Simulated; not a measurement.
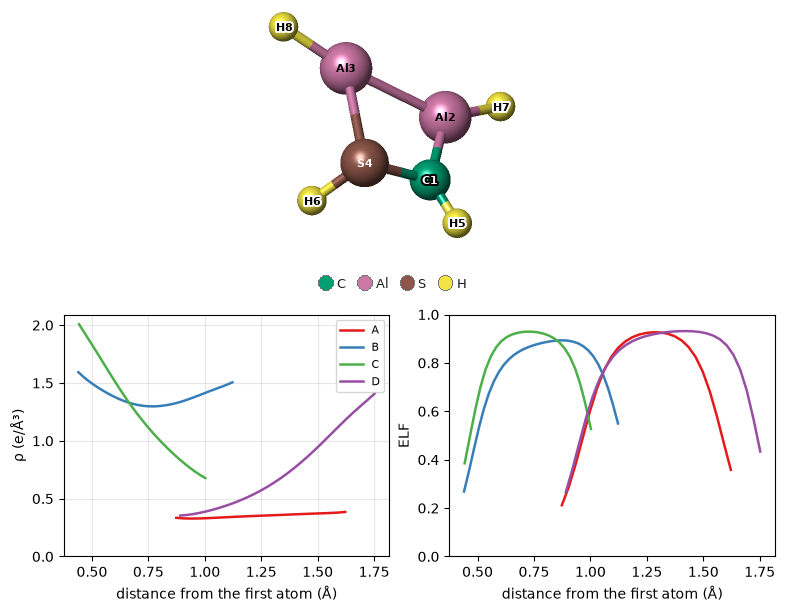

The picture shows: CH$_{4}$Al$_{2}$S. Electron density and ELF along straight lines between neighbouring atoms. The curves leave out the atomic cores. The structure is drawn too.

Geometry: PBE0-D4/def2-TZVP.

Level of theory: RKS PBE0-D4/def2-TZVPP.

```xyz
8

C    -0.5287    0.6805   -0.5983
Al    1.0724    0.5393    0.3459
Al    0.3806   -1.8584    0.3298
S    -1.3574   -0.8371   -0.9278
H    -1.0223    1.5098   -1.1029
H    -2.3910   -0.9566   -0.0343
H     2.2202    1.5546    0.7492
H     0.1859   -3.4367    0.4907
```

Q: Which curve belongs to which contact (Al–Al, Al–S, C–Al and C–S)? The first atom named is at distance zero.

A: Curve A: Al–Al (2.50 Å): ρ is about 0.35 e/Å³ halfway; the ELF peaks at about 0.95 between the atoms (a shared electron pair). Curve B: C–S (1.76 Å): the density is about 1.3 e/Å³ at the midpoint; the ELF peaks at about 0.90 between the atoms: a shared electron pair. Curve C: C–Al (1.86 Å): the density is about 0.77 e/Å³ at the midpoint; the ELF peaks at about 0.95 between the atoms; a shared but strongly polarised pair. Curve D: Al–S (2.38 Å): the density is about 0.51 e/Å³ at the midpoint; the ELF peaks at about 0.95 between the atoms (a shared but strongly polarised pair).

The PBE0-D4/def2-TZVPP run behind this (8 atoms in its input) needed 4.6 s of wall time on 2 threads of Intel Xeon Platinum 8259CL. The command was `dft run in.yaml --threads 2 --pin off --events-out ev --progress --plain --max-ram 4352MiB`. The host was shared with other jobs. The program was a development build.
